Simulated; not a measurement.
# SiC/NbB2: a contact from a semiconductor to a metal, part 5 of 6

Aim: where the metal's Fermi level sits in the semiconductor's gap in SiC/NbB2, and what the stack passes. The semiconductor is SiC zinc blende(111), undoped, with its far face capped by hydrogen, and the metal is NbB2 AlB2(0001), with SiC wurtzite(0001) between them (whole bilayers). After relaxation the nearest pair at the metal is B–Si at 2.87 Å, at a slant, too long for a bond. The common net has a side of 3.09 Å, which strains the semiconductor by -0.2 %, the layer between by +0.0 % and the metal by -0.6 %, against typed lattice constants near PBE's. The first steps treat the bulk crystals alone.

PBE DFT, plane waves, PAW files; PAW set soft_1 (the session's first sound run).

So far. Step 4 (Relaxing the interfaces): The largest force component on a free atom ends at 0.0084 eV/Å. At one or more of this run's solves the program warned of density in the dipole ramp over its bound, where dipole, forces and levels can be off. Step 5 (T(E) from the semiconductor into the metal, atomic …): The semiconductor's channels close between -1.30 and +0.10 eV. In the worse lead the potential repeats within 18 meV, which the program lets pass.

## (6) The contact's transmission, atomic planes in the barrier 16, gap between the electrodes 22.65 Å

Level of this step: PBE DFT, plane waves, PAW files; ballistic transmission by layer matching between semi-infinite leads; PAW set soft_1.

System of this step: SiC/NbB2. The cell holds 49 atoms: 15 C, 15 Si, 12 B, 6 Nb and 1 H. Its edges and angles: a = 3.090 Å, b = 3.090 Å, c = 71.979 Å, α = 90.0°, β = 90.0°, γ = 120.0°. Regions: left electrode, 14 atoms (7 C and 7 Si); barrier, 16 atoms (8 C and 8 Si); right electrode, 18 atoms (12 B and 6 Nb). Vacuum lies along c.

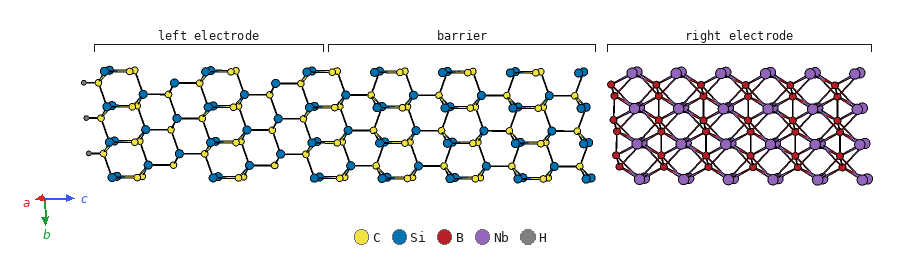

The cell of this step (carbon yellow, silicon blue, boron red, niobium purple, hydrogen grey). Bonds to atoms that aren't drawn are left out. 1×3×1 cells are drawn. Some periodic images of atoms are drawn too.

A thicker layer between them.

File input.yaml:

```yaml
crystal:
  lattice:
    - [3.09, 0.0, 0.0]
    - [-1.545, 2.6760184977, 0.0]
    - [0.0, 0.0, 71.9793563523]
  atoms:
    - { symbol: C, position: [0.66666667, 0.33333333, 0.112532265] }
    - { symbol: Si, position: [0.0, 0.0, 0.1213284835] }
    - { symbol: C, position: [0.0, 0.0, 0.1476761583] }
    - { symbol: Si, position: [0.33333333, 0.66666667, 0.1564723769] }
    - { symbol: C, position: [0.33333333, 0.66666667, 0.1828200516] }
    - { symbol: Si, position: [0.66666667, 0.33333333, 0.1916162702] }
    - { symbol: C, position: [0.66666667, 0.33333333, 0.2179639449] }
    - { symbol: Si, position: [0.0, 0.0, 0.2267601635] }
    - { symbol: C, position: [0.0, 0.0, 0.2531078382] }
    - { symbol: Si, position: [0.33333333, 0.66666667, 0.2619040568] }
    - { symbol: C, position: [0.33333333, 0.66666667, 0.2882517315] }
    - { symbol: Si, position: [0.66666667, 0.33333333, 0.2970479501] }
    - { symbol: C, position: [0.66666667, 0.33333333, 0.3233860144] }
    - { symbol: Si, position: [0.0, 0.0, 0.3321866467] }
    - { symbol: C, position: [0.0, 0.0, 0.3585282689] }
    - { symbol: Si, position: [0.33333333, 0.66666667, 0.3673878923] }
    - { symbol: C, position: [0.33333333, 0.66666667, 0.3938088832] }
    - { symbol: Si, position: [0.0, 0.0, 0.4026603163] }
    - { symbol: C, position: [0.0, 0.0, 0.4290903302] }
    - { symbol: Si, position: [0.33333333, 0.66666667, 0.4379553391] }
    - { symbol: C, position: [0.33333333, 0.66666667, 0.4645208706] }
    - { symbol: Si, position: [0.0, 0.0, 0.4733723037] }
    - { symbol: C, position: [0.0, 0.0, 0.4998023175] }
    - { symbol: Si, position: [0.33333333, 0.66666667, 0.5086673265] }
    - { symbol: C, position: [0.33333333, 0.66666667, 0.5352328579] }
    - { symbol: Si, position: [0.0, 0.0, 0.544084291] }
    - { symbol: C, position: [0.0, 0.0, 0.5705143049] }
    - { symbol: Si, position: [0.33333333, 0.66666667, 0.5793793138] }
    - { symbol: C, position: [0.33333333, 0.66666667, 0.6059448453] }
    - { symbol: Si, position: [0.0, 0.0, 0.6151535256] }
    - { symbol: B, position: [0.33333333, 0.66666667, 0.6472886717] }
    - { symbol: B, position: [0.66666667, 0.33333333, 0.6463645721] }
    - { symbol: Nb, position: [0.0, 0.0, 0.6707125845] }
    - { symbol: B, position: [0.33333333, 0.66666667, 0.6934431569] }
    - { symbol: B, position: [0.66666667, 0.33333333, 0.6934431569] }
    - { symbol: Nb, position: [0.0, 0.0, 0.716699461] }
    - { symbol: B, position: [0.33333333, 0.66666667, 0.7399557652] }
    - { symbol: B, position: [0.66666667, 0.33333333, 0.7399557652] }
    - { symbol: Nb, position: [0.0, 0.0, 0.7632120694] }
    - { symbol: B, position: [0.33333333, 0.66666667, 0.7864683736] }
    - { symbol: B, position: [0.66666667, 0.33333333, 0.7864683736] }
    - { symbol: Nb, position: [0.0, 0.0, 0.8097246778] }
    - { symbol: B, position: [0.33333333, 0.66666667, 0.8329809819] }
    - { symbol: B, position: [0.66666667, 0.33333333, 0.8329809819] }
    - { symbol: Nb, position: [0.0, 0.0, 0.8562372861] }
    - { symbol: B, position: [0.33333333, 0.66666667, 0.8794935903] }
    - { symbol: B, position: [0.66666667, 0.33333333, 0.8794935903] }
    - { symbol: Nb, position: [0.0, 0.0, 0.9027498945] }
    - { symbol: H, position: [0.66666667, 0.33333333, 0.0972501055] }
kpoints:
  mp_grid: { grid: [12, 12, 1] }
scf:
  occupations: { method: fermi_dirac, width: 0.1 }
  max_iter: 150
hamiltonian:
  xc: pbe
  pseudopotentials: { kind: paw, paw: { folder: soft_1 } }
efield:
  axis: 3
  dipole_correction: true
output:
  transmission:
    kmesh: [18, 18]
    e_range: [-2.5, 2.5]
    de: 0.05
    leads: [[5, 7], [39, 42]]
  dos: { projected: true, e_range: [-6, 5], de: 0.05 }
  write_potential: true
  write_density: true
  volumetric_format: npy
```

Command:

```console
dft run input.yaml --threads 4 --pin off --max-ram 10240MiB --backend cpu --events-out ev --progress --plain --runs-dir out
```

Numbers of over 12 decimals in the logs are rounded to 6 here.

Log:

```text
[...]
Crystal: 49 atoms, lattice volume = 595.190 Å³
Basis set: ecut = 420 eV, 11569 PW (Γ)
Bands: 167, of which v1, the nominal top of the filled ones, is band 118 counted from 1 (117 counted from 0)
Symmetry: 6 space group operations
[...]
k-points: 19 of 144 (time reversal used)
[...]
SCF iter   1: F=—  HF=-42567.148661 eV  |F-HF|=—  |Δ(HF+E_count)|=         —  Δρ=1.35e-1  dr2=3.70e2  ethr=3.10e-3  p=0.018 e·Å  D=5.41e-3 V/Å  ΔV_dip=-0.39 eV  dr2_dipole=6.05e1  V_vac-E_F(+/−)=6.98/7.56 eV  ⟨swp⟩=7.9  Hψ=17481  notcnv=0  defer=237
[...]
SCF iter  27: F=-42517.546476 eV  HF=-42517.546476 eV  |F-HF|=3.95e-8  |Δ(HF+E_count)|=   3.04e-8  Δρ=9.14e-7  dr2=4.63e-8  ethr=4.26e-11  p=-0.080 e·Å  D=-2.42e-2 V/Å  ΔV_dip=1.74 eV  dr2_dipole=2.69e-10  V_vac-E_F(+/−)=4.45/2.85 eV  ⟨swp⟩=6.1  Hψ=7269  notcnv=0
[...]
SCF 1 converged in 27 iterations: F = -42517.546476 eV  dr2 = 4.63e-8
[...]
transmission: 212 of 2109 steps passed
transmission: 424 of 2109 steps passed
[...]
transmission: 2109 of 2109 steps passed
[...]
SCF converged after 27 iterations
Free energy (F): -42517.546476 eV
[...]
Internal energy: -42517.308819 eV  (E = F + TS)
E sigma→0 (E₀):  -42517.427647 eV
Entropy (-TS):   -0.237657 eV (-4.850 meV/atom)
Fermi energy:    10.078951 eV
Dipole field:    D = -0.024234 V/Å  (p = -0.079711 e·Å, saw-weighted, corrected)
Work function:   Φ+ = 4.4545 eV (in doubt: plateau slope 8.6e-1 eV/Å)   Φ− = 2.8478 eV
[...]
--- Band table (eV; the first three rows and the last of 19) ---
  k-point 0: bands = [... 114 lower, 8.9312, 9.3522, 9.4910, 9.4910, 9.5074, 9.5074, 9.6970, 10.0448, ... 45 higher]
  k-point 1: bands = [... 114 lower, 9.1765, 9.2382, 9.3747, 9.5739, 9.9029, 9.9059, 9.9252, 10.2020, ... 45 higher]
  k-point 2: bands = [... 114 lower, 9.1162, 9.5545, 9.5754, 9.8835, 10.0319, 10.1799, 10.2403, 10.3304, ... 45 higher]
  k-point 18: bands = [... 114 lower, 9.4184, 9.4185, 10.4389, 10.4390, 10.4664, 11.1868, 11.2938, 11.3458, ... 45 higher]
--- Transmission ---
  basis      : 73 plane waves across, 57 finite elements along
  points     : 37, standing for a mesh of 18 x 18
[...]
channels       : 9.259259e-3 a spin
[...]
slowest decay  : 0.0872 /Å at (0.4444, 0.0000)
[...]
channels       : 1.330247e0 a spin
[...]
slowest decay  : 0.0452 /Å at (0.3333, 0.3333)
  junction   : crystal 0 to crystal 1, 19.48 to 54.67 Å
    transmission   : 0.000000e0 a spin
[...]
```

Wall time 11 min (4 threads of Arm Neoverse N1, shared host); peak memory 3.5 GiB.

This step gave:

| Quantity | Value |
| --- | --- |
| free energy | -42517.5465 eV |
| Fermi energy | 10.08 eV |
| channels of the lower lead | 0.009259 |
| potential step in the lower lead | 40.6 meV |

One spin. The transmission, zone mean by energy, zero at the Fermi level:

```
energy (eV)  transmission, zone mean
    -2.5000                    0.106
    -2.4000                    0.106
    -2.2500                   0.0781
    -2.0000                   0.0774
    -1.7500                   0.0343
    -1.5000                  0.00758
    -1.2500                        0
    -1.0000                        0
    -0.7500                        0
    -0.5000                        0
    -0.2500                        0
     0.0000                        0
     0.2500                   9.4e-9
     0.5000                   5.2e-6
     0.7500                   9.4e-6
     1.0000                   2.1e-5
     1.2500                   8.0e-5
     1.5000                   5.9e-4
     1.7500                   0.0168
     2.0000                   0.0414
     2.1500                    0.132
     2.2500                    0.119
     2.3000                    0.142
     2.4500                    0.173
     2.5000                    0.149
```

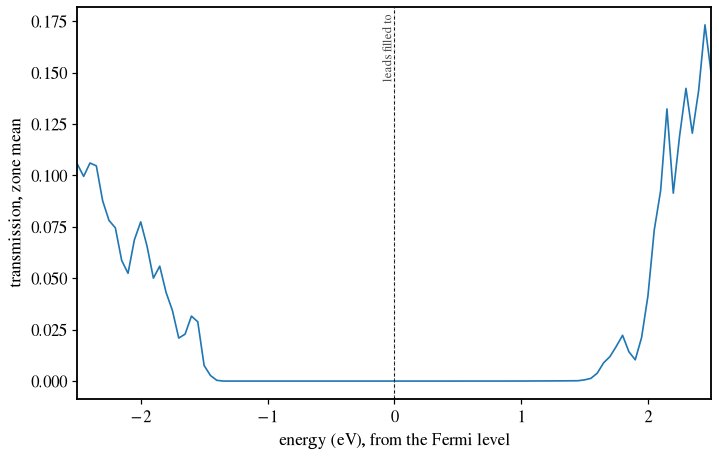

Transmission, zone mean, plotted against energy.

One spin. Table of open channels, zone mean by energy, zero at the Fermi level:

```
energy (eV)  lower lead  upper lead
     -2.500        1.13       0.546
     -2.000       0.528       0.231
     -1.500       0.120       0.380
     -1.000           0       0.756
     -0.500           0       0.997
      0.000     0.00926        1.33
      0.500       0.120        1.77
      1.000       0.213        2.00
      1.500       0.361        1.87
      2.000       0.602        1.56
      2.500       0.806        1.95
```

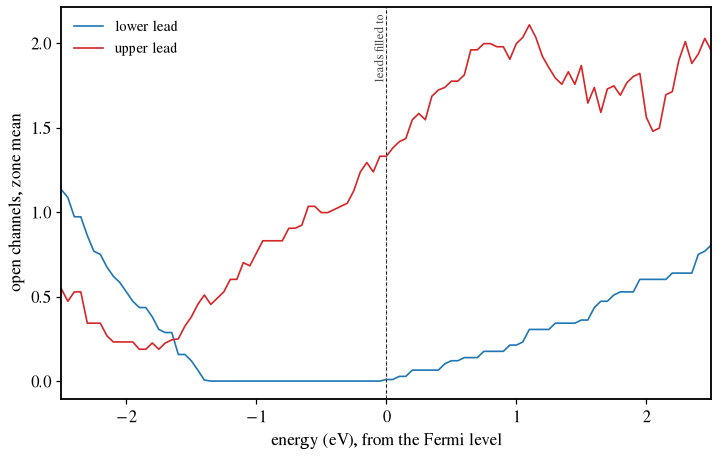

Open channels, zone mean against energy.

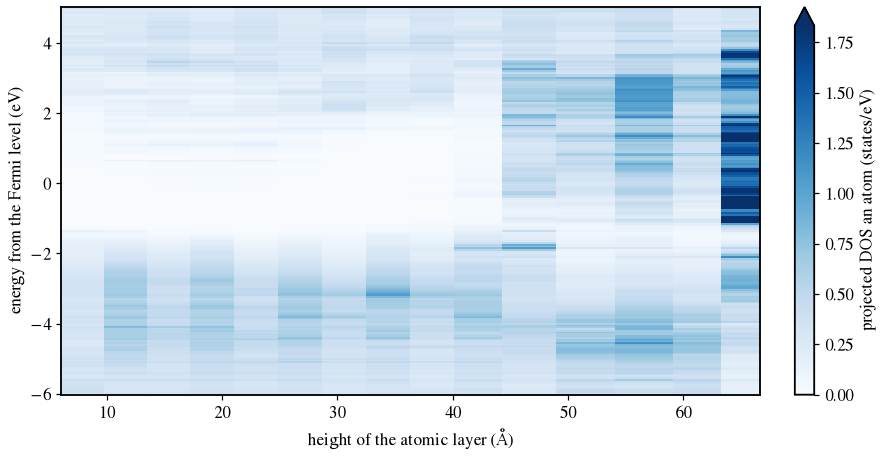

Projected DOS an atom over height of the atomic layer and energy from the Fermi level. Layers: H C Si C Si C Si C Si C Si C Si C Si C Si C Si C Si C Si C Si C Si C Si C Si B2 Nb B2 Nb B2 Nb B2 Nb B2 Nb B2 Nb; projections on atoms miss part of the total, and the computed bands can run out at the top of the range; a column is the mean of 3 neighbouring layers, the last of those left over.

The semiconductor's channels close between -1.40 and +0.00 eV. In the worse lead the potential repeats within 41 meV, which the program flags as too much for a lead, so a field runs through the lead, as a polar stacking gives, or the lead is short. At one or more of this run's solves the program warned of density in the dipole ramp over its bound, where dipole, forces and levels can be off.

(Continued in part 6 of 6.)

[Logs are printed without paths, hosts, clocks, repeated set-up lines and the standing remarks that a program may print on its own settings, such as how far it seeks lower states.]

[Hosts, paths, dates, database ids (printed as entryN), source tags and the programs' standing remarks are cut or masked in the printed files.]
